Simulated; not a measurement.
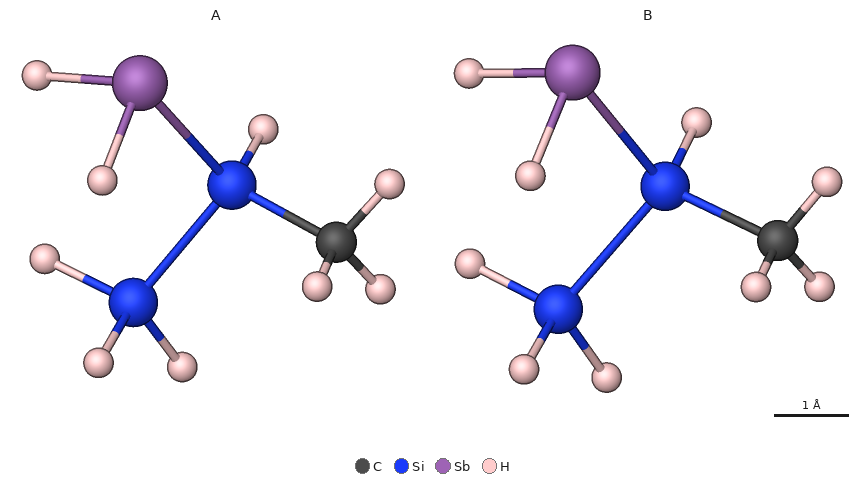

Two geometries of CH$_{9}$SbSi$_{2}$ (coarse preliminary run), drawn at one scale. One is the start of a relaxation, the other its converged end. A ball-and-stick model, seen from a free direction.

Level of theory: RKS PBE-D4/def2-SVP. Settings: force threshold 0.03 eV/Å; at most 200 steps.

Which of the two is the end point?

Answer. Structure B is the relaxed one. The start comes from a force field. An H atom moves most after the best rigid fit: 0.21 Å. Largest moves by element: H 0.21 Å, Sb 0.16 Å, Si 0.14 Å, C 0.14 Å. Some distances before and after: Si–Si 2.204 → 2.349 Å, Sb–Si 2.491 → 2.615 Å, C–Si 1.813 → 1.902 Å, H–Si 1.442 → 1.511 Å. Among the angles between lasting bonds that change: H–Sb–H 96.3° → 90.5°, Sb–Si–H 112.4° → 106.9°, Si–Sb–H 93.5° → 89.6°. Over 4 geometry steps the energy falls by 46.6 kJ/mol. The largest force component goes from 2.2 to 0.011 eV/Å.

Timing: a run of the calculation behind this (13 atoms in its input) took 14 s (wall time) on 4 threads of Arm Neoverse N1. Command: `dft run in.yaml --threads 4 --pin off --events-out ev --progress --plain --max-ram 10444MiB`. The host was shared, and the program was a development build.
